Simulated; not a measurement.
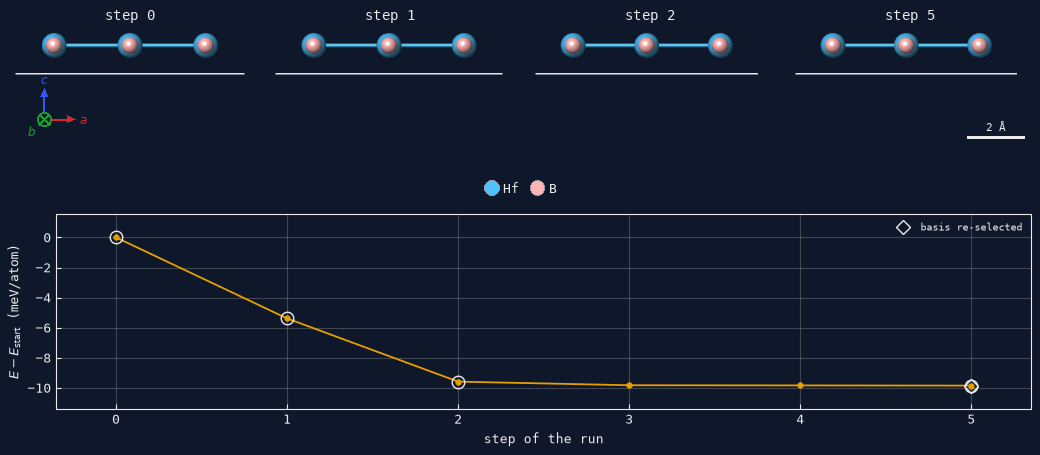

Frames of a relaxation of a free-standing layer of HfB (a generated structure, set up in Pmmm), marked on the history of the run. A ball-and-stick model of the 3 × 2 repeat of the cell, outlined in the plane, without the vacuum, seen along the b axis.

Computed with DFT PBE, scalar-relativistic, plane waves, PAW. Set-up: plane-wave cutoff 420 eV; k-point mesh 20 × 12 × 1; occupations gaussian; smearing width 0.1 eV; no spin polarisation; cell and atoms relaxed; force threshold 0.01 eV/Å; at most 80 steps.

Describe the path.

After 4 accepted moves (5 points after the start) the energy has fallen by 9.8 meV per atom. All forces vanish by symmetry, so only the cell relaxes. At 1 point the geometry stayed and the basis and grid were re-selected for the new cell (energy shift of less than 0.05 meV per atom at most each time). The atoms keep their places relative to the cell and the layer's centre (all moves are under 0.005 Å). In the plane the drawn cell goes a 8.034 → 7.777 Å (−3.2 %), b 9.058 → 9.279 Å (+2.4 %). Among the contacts that change: Hf–Hf 2.678 → 2.592 Å, B–Hf 2.264 → 2.320 Å. Cost: 2.6 min on 1 thread of Arm Neoverse V2 (shared host), peak memory 0.69 GiB. From step 0 to 1: energy −5.4 meV per atom. From step 1 to 2: energy −4.2 meV per atom. From step 2 to 5: energy −0.3 meV per atom.

Limits of the set-up: an odd number of electrons was run without spin polarisation, which fails if the electron would localise.
